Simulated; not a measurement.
**Nudged elastic band of Si62C (part 1 of 3)**

System: Si62C (defect cell, 63 atoms in the cell).
Method: DFT PBEsol, scalar-relativistic, plane waves, PAW, PAW set soft_1, no spin polarisation.

The run did not end well. It belongs to a series of runs on one base structure; here: band between the two ends.

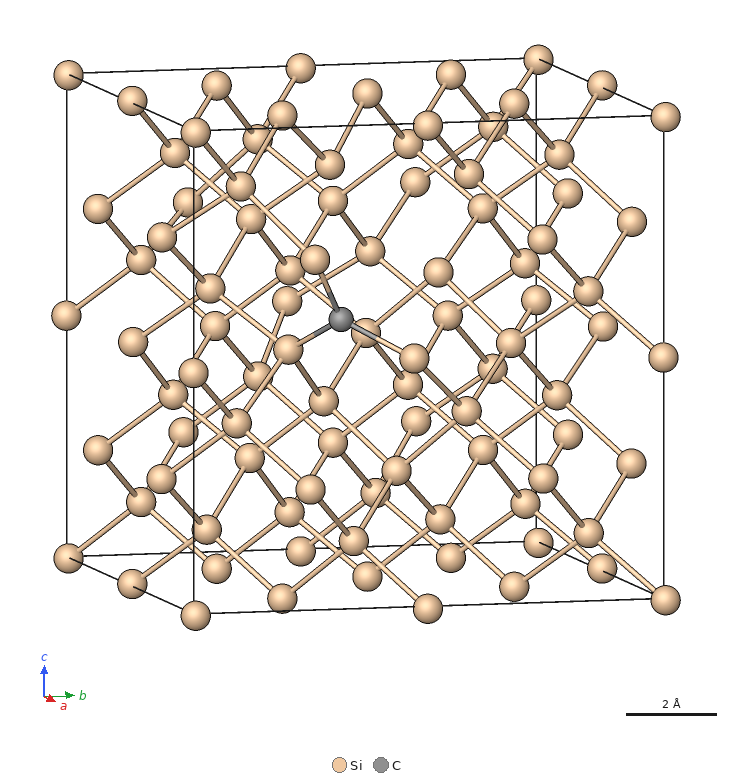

Fig. 1: The input geometry (ball-and-stick view of the cell of the calculation, seen slightly off an axis). Near neighbours in the crystal (not all of them lie inside the picture): Si has 4 Si at 2.33 to 2.41 Å; Si has 1 C at 1.88 Å and 3 Si at 2.35 to 2.41 Å; C has 3 Si at 1.88 Å; Si has 3 Si at 2.33 to 2.38 Å.

Input:
```yaml
crystal:
  lattice:
    - [10.86, 0.0, 0.0]
    - [0.0, 10.86, 0.0]
    - [0.0, 0.0, 10.86]
  atoms:
    - { symbol: Si, position: [0.49851455, 0.00502606, 0.00228822] }
    - { symbol: Si, position: [0.6250991, 0.12930492, 0.12583745] }
    - { symbol: Si, position: [0.74991655, 0.25633024, -0.00620124] }
    - { symbol: Si, position: [0.87561098, 0.37447389, 0.12405144] }
    - { symbol: Si, position: [0.75123622, -0.00117332, 0.24967743] }
    - { symbol: Si, position: [0.87605241, 0.12524692, 0.37588264] }
    - { symbol: Si, position: [-0.00323341, 0.00522461, -0.00423709] }
    - { symbol: Si, position: [0.12513439, 0.12491361, 0.12372264] }
    - { symbol: Si, position: [0.2448641, 0.25327171, -0.00419314] }
    - { symbol: Si, position: [0.3762278, 0.37297991, 0.12466362] }
    - { symbol: Si, position: [0.49885736, 0.50528029, 0.00161394] }
    - { symbol: Si, position: [0.62303562, 0.62691957, 0.13095814] }
    - { symbol: Si, position: [0.74468395, 0.75129497, 0.00184808] }
    - { symbol: Si, position: [0.87712692, 0.87396082, 0.12475283] }
    - { symbol: Si, position: [0.25088362, -0.00074707, 0.24998524] }
    - { symbol: Si, position: [0.37709057, 0.12496016, 0.37570998] }
    - { symbol: Si, position: [0.5050767, 0.25319053, 0.25588553] }
    - { symbol: Si, position: [0.63512308, 0.37555544, 0.38494526] }
    - { symbol: Si, position: [0.75085448, 0.49924379, 0.25072039] }
    - { symbol: Si, position: [0.87445169, 0.61495403, 0.38507638] }
    - { symbol: Si, position: [0.50504185, 0.00506044, 0.50387559] }
    - { symbol: Si, position: [0.63513916, 0.13412243, 0.62615406] }
    - { symbol: Si, position: [0.77728445, 0.26161819, 0.51228375] }
    - { symbol: C, position: [0.91246227, 0.33759308, 0.58832785] }
    - { symbol: Si, position: [0.7508633, 4.036e-05, 0.74997259] }
    - { symbol: Si, position: [0.87453319, 0.13431198, 0.86567099] }
    - { symbol: Si, position: [-0.00588282, 0.4999894, -0.00596416] }
    - { symbol: Si, position: [0.12086059, 0.62506206, 0.12601647] }
    - { symbol: Si, position: [0.24501985, 0.75168947, 0.00242311] }
    - { symbol: Si, position: [0.37518068, 0.87502038, 0.12581022] }
    - { symbol: Si, position: [0.00168896, 0.2483134, 0.24966359] }
    - { symbol: Si, position: [0.12485265, 0.37401871, 0.37576312] }
    - { symbol: Si, position: [0.25132402, 0.49883275, 0.24964671] }
    - { symbol: Si, position: [0.37510107, 0.62504112, 0.3801527] }
    - { symbol: Si, position: [0.49859521, 0.75144887, 0.25568741] }
    - { symbol: Si, position: [0.62510088, 0.87490727, 0.3801486] }
    - { symbol: Si, position: [0.00175371, -0.00086073, 0.49889647] }
    - { symbol: Si, position: [0.12497514, 0.1250078, 0.62474944] }
    - { symbol: Si, position: [0.25078244, 0.24828096, 0.49892023] }
    - { symbol: Si, position: [0.37648413, 0.37435556, 0.62496972] }
    - { symbol: Si, position: [0.50682849, 0.50000929, 0.50699199] }
    - { symbol: Si, position: [0.62814701, 0.6215101, 0.64293454] }
    - { symbol: Si, position: [0.74990448, 0.74301531, 0.5072449] }
    - { symbol: Si, position: [0.8756517, 0.87351509, 0.62502124] }
    - { symbol: Si, position: [0.25138311, -0.00122089, 0.74956047] }
    - { symbol: Si, position: [0.37486991, 0.12926026, 0.87588953] }
    - { symbol: Si, position: [0.50637873, 0.2558134, 0.75049341] }
    - { symbol: Si, position: [0.62683964, 0.39095944, 0.8729555] }
    - { symbol: Si, position: [0.85994998, 0.62371443, 0.87385553] }
    - { symbol: Si, position: [-0.00321877, 0.74495804, 0.25595169] }
    - { symbol: Si, position: [0.12514588, 0.87297428, 0.37563635] }
    - { symbol: Si, position: [-0.01152911, 0.47268356, 0.51217941] }
    - { symbol: Si, position: [0.11594517, 0.61489536, 0.6260611] }
    - { symbol: Si, position: [0.24496001, 0.74506399, 0.50392133] }
    - { symbol: Si, position: [0.37635476, 0.87376032, 0.62381146] }
    - { symbol: Si, position: [-0.01141348, 0.26141783, 0.72333759] }
    - { symbol: Si, position: [0.11586269, 0.37540229, 0.8655967] }
    - { symbol: Si, position: [0.25002608, 0.49924069, 0.74995584] }
    - { symbol: Si, position: [0.36953361, 0.62716766, 0.87781201] }
    - { symbol: Si, position: [0.49918116, 0.75073299, 0.75591147] }
    - { symbol: Si, position: [0.62293408, 0.88037525, 0.87764942] }
    - { symbol: Si, position: [-0.00560434, 0.74372001, 0.75046513] }
    - { symbol: Si, position: [0.1209076, 0.87530734, 0.8758584] }
basis:
  ecutwfc: 420.0
kpoints:
  mp_grid: { grid: [1, 1, 1] }
hamiltonian:
  xc: pbesol
  pseudopotentials: { kind: paw, paw: { folder: soft_1 } }
scf:
  occupations: { method: fermi_dirac, width: 0.02 }
  lower_state_search: "off"
neb:
  images: 3
  f_tol: 0.05
  initial_path: idpp
  max_iterations: 80
  optimiser: fire
  final_atoms:
    - { symbol: Si, position: [0.4999361, 0.00212732, 6.39e-05] }
    - { symbol: Si, position: [0.62857102, 0.12968623, 0.11975438] }
    - { symbol: Si, position: [0.75045119, 0.260138, -0.00924542] }
    - { symbol: Si, position: [0.87468636, 0.37531364, 0.12489433] }
    - { symbol: Si, position: [0.74858661, 0.00065944, 0.25065944] }
    - { symbol: Si, position: [0.88053452, 0.12361226, 0.37361226] }
    - { symbol: Si, position: [0.00034424, -0.00022198, -0.004705] }
    - { symbol: Si, position: [0.12689782, 0.12310218, 0.11973832] }
    - { symbol: Si, position: [0.25022198, 0.24965576, -0.004705] }
    - { symbol: Si, position: [0.37419299, 0.37555331, 0.12580701] }
    - { symbol: Si, position: [0.50018747, 0.50090909, -0.00018747] }
    - { symbol: Si, position: [0.62319784, 0.62680216, 0.12601433] }
    - { symbol: Si, position: [0.74909091, 0.74981253, -0.00018747] }
    - { symbol: Si, position: [0.87444669, 0.87580701, 0.12580701] }
    - { symbol: Si, position: [0.25037748, -0.00037748, 0.24962252] }
    - { symbol: Si, position: [0.38026168, 0.12310218, 0.37310218] }
    - { symbol: Si, position: [0.504705, 0.24965576, 0.24977802] }
    - { symbol: Si, position: [0.63124142, 0.37518083, 0.38158807] }
    - { symbol: Si, position: [0.74964825, 0.50035175, 0.25106955] }
    - { symbol: Si, position: [0.87481917, 0.61875858, 0.38158807] }
    - { symbol: Si, position: [0.504705, -0.00022198, 0.49965576] }
    - { symbol: Si, position: [0.63124142, 0.13158807, 0.62518083] }
    - { symbol: Si, position: [0.76582722, 0.25171926, 0.50171926] }
    - { symbol: C, position: [0.712171, 0.537829, 0.787829] }
    - { symbol: Si, position: [0.74964825, 0.00106955, 0.75035175] }
    - { symbol: Si, position: [0.87481917, 0.13158807, 0.86875858] }
    - { symbol: Si, position: [-0.010138, 0.49954881, -0.00924542] }
    - { symbol: Si, position: [0.12031377, 0.62142898, 0.11975438] }
    - { symbol: Si, position: [0.24787268, 0.7500639, 6.39e-05] }
    - { symbol: Si, position: [0.37449915, 0.87550085, 0.12550085] }
    - { symbol: Si, position: [0.00244814, 0.24755186, 0.24443434] }
    - { symbol: Si, position: [0.12638774, 0.36946548, 0.37361226] }
    - { symbol: Si, position: [0.24934056, 0.50141339, 0.25065944] }
    - { symbol: Si, position: [0.38024562, 0.62142898, 0.37968623] }
    - { symbol: Si, position: [0.4999361, 0.7500639, 0.25212732] }
    - { symbol: Si, position: [0.62857102, 0.86975438, 0.37968623] }
    - { symbol: Si, position: [0.00244814, -0.00556566, 0.49755186] }
    - { symbol: Si, position: [0.12638774, 0.12361226, 0.61946548] }
    - { symbol: Si, position: [0.25556566, 0.24755186, 0.49755186] }
    - { symbol: Si, position: [0.37510567, 0.37531364, 0.62531364] }
    - { symbol: Si, position: [0.50924542, 0.49954881, 0.510138] }
    - { symbol: Si, position: [0.63644401, 0.61355599, 0.65241696] }
    - { symbol: Si, position: [0.75045119, 0.74075458, 0.510138] }
    - { symbol: Si, position: [0.87468636, 0.87489433, 0.62531364] }
    - { symbol: Si, position: [0.24934056, 0.00065944, 0.75141339] }
    - { symbol: Si, position: [0.38024562, 0.12968623, 0.87142898] }
    - { symbol: Si, position: [0.50924542, 0.260138, 0.74954881] }
    - { symbol: Si, position: [0.63644401, 0.40241696, 0.86355599] }
    - { symbol: Si, position: [0.84758304, 0.61355599, 0.86355599] }
    - { symbol: Si, position: [0.00034424, 0.745295, 0.24977802] }
    - { symbol: Si, position: [0.12689782, 0.86973832, 0.37310218] }
    - { symbol: Si, position: [-0.00171926, 0.48417278, 0.50171926] }
    - { symbol: Si, position: [0.11841193, 0.61875858, 0.62518083] }
    - { symbol: Si, position: [0.25022198, 0.745295, 0.49965576] }
    - { symbol: Si, position: [0.37419299, 0.87580701, 0.62555331] }
    - { symbol: Si, position: [-0.00171926, 0.25171926, 0.73417278] }
    - { symbol: Si, position: [0.11841193, 0.37518083, 0.86875858] }
    - { symbol: Si, position: [0.24893045, 0.50035175, 0.75035175] }
    - { symbol: Si, position: [0.37398567, 0.62680216, 0.87680216] }
    - { symbol: Si, position: [0.50018747, 0.74981253, 0.75090909] }
    - { symbol: Si, position: [0.62319784, 0.87601433, 0.87680216] }
    - { symbol: Si, position: [-0.010138, 0.74075458, 0.74954881] }
    - { symbol: Si, position: [0.12031377, 0.86975438, 0.87142898] }
  order_check: true
```

Launched with:
```bash
dft run input.yaml --threads 4 --pin off --max-ram 10240MiB --backend cpu --events-out ev --progress --plain --runs-dir out
```

Output:
```
Warning: neb: disabling space-group detection — the band's intermediate images generally break the endpoint symmetry, so no spatial operation reduces the k-mesh or symmetrises the density, except that a semilocal band can use its path's symmetry ahead of convergence; time reversal is kept, so that k and −k are solved as one point where they differ and the mesh holds both, and exact exchange and, on two spinor components, a DFT+U term hold to it where the run has them: on two components no moment then forms, and a state that bears one, which a typed moment (crystal.atoms[].spin; refused beside efield: under a hybrid functional) reaches, can lie lower, under hf by electronvolts; crystal.symmetry.detect: false (a key that needs symmetry detection or time reversal refuses this as the deck is read) with time_reversal: false beside it drops time reversal too
Warning: [file] the record states the generating functional pbe (its physics header spells it `PBE`), which answers neither for hamiltonian.xc's functional nor for the pbesol family's — results may be inconsistent (PPs are generated against a specific XC)
Warning: [file] the record states the generating functional pbe (its physics header spells it `PBE`), which answers neither for hamiltonian.xc's functional nor for the pbesol family's — results may be inconsistent (PPs are generated against a specific XC)
Engine: dft, aarch64-unknown-linux-gnu
Pseudopotentials: kind: paw
Pseudopotential: Si, paw, valence charge 4, recommended cutoff 420 eV (normal), [file]
Pseudopotential: C, paw, valence charge 4, recommended cutoff 420 eV (normal), [file]
Functional definition: PBEsol
  exchange = pbesol_x
  correlation = pbesol_c
parallel-image band execution: 3 concurrent image workers
NEB image 0
Crystal: 63 atoms, lattice volume = 1280.824 Å³
Basis set: ecut = 420 eV, 25173 PW (Γ), exchange–correlation on 150×150×150 points (8 copies of the dense FFT grid, shifted against one another)
Bands: 189, of which v1, the nominal top of the filled ones, is band 126 counted from 1 (125 counted from 0)
Symmetry: 1 space group operations
k-points: 1
Non-local potential: Si, projectors of the file, l = 0: 2, l = 1: 2, l = 2: 1
Non-local potential: C, projectors of the file, l = 0: 2, l = 1: 2, l = 2: 1
PAW form: soft (Blöchl's): semilocal exchange-correlation on the pseudo side does not see the compensation charge
PAW frozen core: Si, regenerated for the run's functional, and the local potential with it (the file was generated under x = pbe(κ = 0.804, μ = 0.2195149727645171), c = pbe(β = 0.06672455060314922))
PAW frozen core: C, regenerated for the run's functional, and the local potential with it (the file was generated under x = pbe(κ = 0.804, μ = 0.2195149727645171), c = pbe(β = 0.06672455060314922))
PAW one-centre angular grid: Si, 110 points (default); XC on 64 Gauss nodes
PAW one-centre angular grid: C, 110 points (default); XC on 64 Gauss nodes
Initial density: superposition of atomic densities (chi_scale 0.1, normalization cell, long waves kept (reshape's long-wave potential 0.19 eV rms))
Initial wavefunctions: pseudopotential atomic-orbital guess
Functional: x = pbesol(κ = 0.804, μ = 0.12345679012345678), c = pbesol(β = 0.046)
SCF iter   1: F=—  HF=-38777.111102 eV  |F-HF|=—  |Δ(HF+E_count)|=         —  Δρ=4.83e-2  dr2=3.10e1  ethr=3.10e-3  ⟨swp⟩=7.0  Hψ=991  notcnv=0  defer=28
preconditioner: auto → Resta (q_TF=auto, 2.081 Å⁻¹)  ε∞=5.3  [insulator: Δε(μ)=0.651 eV  Ē_g=7.976 eV  σ=0.020 eV  W_gap=1.00  n_scr=178 (ndim 8)  ℏωp=16.5 eV  f_vac=0.000  D(μ)=0.00/eV (n_scr^D=0)  ε∞_Penn≈5.3]
SCF iter   2: F=—  HF=-38771.105895 eV  |F-HF|=—  |Δ(HF+E_count)|=    6.01e0  Δρ=2.66e-2  dr2=9.10e0  ethr=3.10e-3  ⟨swp⟩=3.0  Hψ=364  notcnv=0  defer=44
SCF iter   3: F=—  HF=-38768.629574 eV  |F-HF|=—  |Δ(HF+E_count)|=    2.48e0  Δρ=2.60e-3  dr2=1.53e-1  ethr=3.10e-3  ⟨swp⟩=2.0  Hψ=231  notcnv=0  defer=44
SCF iter   4: F=—  HF=-38768.658091 eV  |F-HF|=—  |Δ(HF+E_count)|=   2.85e-2  Δρ=8.31e-4  dr2=1.65e-2  ethr=6.07e-5  ⟨swp⟩=2.0  Hψ=288  notcnv=0  defer=45
SCF iter   5: F=—  HF=-38768.664810 eV  |F-HF|=—  |Δ(HF+E_count)|=   6.72e-3  Δρ=2.92e-4  dr2=2.91e-3  ethr=6.55e-6  ⟨swp⟩=2.0  Hψ=221  notcnv=0  defer=45
SCF iter   6: F=—  HF=-38768.665520 eV  |F-HF|=—  |Δ(HF+E_count)|=   7.10e-4  Δρ=5.04e-5  dr2=8.40e-5  ethr=1.15e-6  ⟨swp⟩=2.0  Hψ=214  notcnv=0  defer=45
SCF iter   7: F=—  HF=-38768.665000 eV  |F-HF|=—  |Δ(HF+E_count)|=   5.20e-4  Δρ=1.22e-5  dr2=5.56e-6  ethr=3.33e-8  ⟨swp⟩=2.0  Hψ=315  notcnv=0  defer=45
SCF iter   8: F=—  HF=-38768.665002 eV  |F-HF|=—  |Δ(HF+E_count)|=   2.16e-6  Δρ=3.52e-6  dr2=4.22e-7  ethr=2.21e-9  ⟨swp⟩=2.0  Hψ=272  notcnv=0  defer=45
SCF iter   9: F=-38768.665002 eV  HF=-38768.665002 eV  |F-HF|=3.10e-9  |Δ(HF+E_count)|=   2.31e-7  Δρ=1.15e-6  dr2=3.55e-8  ethr=3.97e-11  ⟨swp⟩=5.0  Hψ=603  notcnv=0
SCF 1 converged in 9 iterations: F = -38768.665002 eV  dr2 = 3.55e-8
  greatest PAW one-centre occupation: 0.642 electrons in one spin orbital (limit 2), on the Si atom at site 41 (counted from 0), in its partial waves of l = 0
NSCF: frozen V_eff on 1 k-points
NEB image 4
```

Timing: the PBEsol path search behind this (63 atoms in its input) lasted 25 min of wall time on 4 threads of Arm Neoverse V1, with a peak memory of 2.7 GiB. The host was shared, so the time is rough. The program was a development build.
